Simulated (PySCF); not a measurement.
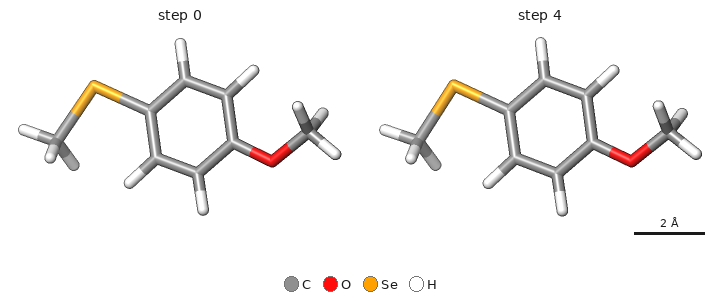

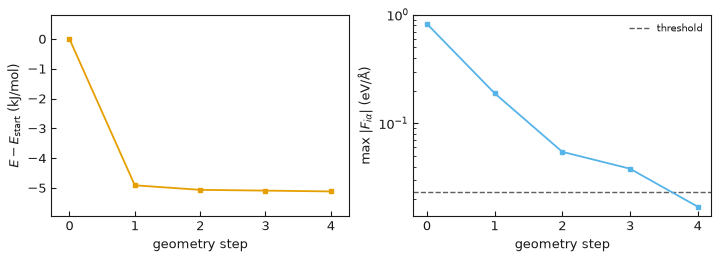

First and last geometry of a relaxation of C₈H₁₀OSe, with the history of the run. The picture is a stick view, seen at a tilt.

The start comes from GFN2-xTB.

The calculation used PBE0-D3(BJ)/def2-SVP geometry optimisation, gas phase (PySCF 2.14.0, density-fitted response routines). 

Q: Did the run converge, and what did it change?

A: It converged. After 4 geometry steps the energy has fallen by 5.12 kJ/mol. Largest force component: 0.83 eV/Å at the start, 0.017 eV/Å at the end. The largest moves after the best rigid fit, 0.057 Å, are those of H atoms. Largest moves by element: H 0.057 Å, C 0.047 Å, Se 0.022 Å, O 0.022 Å. Among the contacts that change: C–Se 1.952 → 1.934 Å, C–Se 1.919 → 1.905 Å, C–O 1.362 → 1.350 Å, C–H 1.082 → 1.094 Å. The run took of the order of 2.8 core-minutes on a shared host.

```json
{"step": "0", "E − E(0), kJ/mol": "0.00", "largest force component, eV/Å": "0.8262"}
{"step": "1", "E − E(0), kJ/mol": "-4.91", "largest force component, eV/Å": "0.1894"}
{"step": "2", "E − E(0), kJ/mol": "-5.06", "largest force component, eV/Å": "0.0547"}
{"step": "3", "E − E(0), kJ/mol": "-5.09", "largest force component, eV/Å": "0.0382"}
{"step": "4", "E − E(0), kJ/mol": "-5.12", "largest force component, eV/Å": "0.0171"}
```
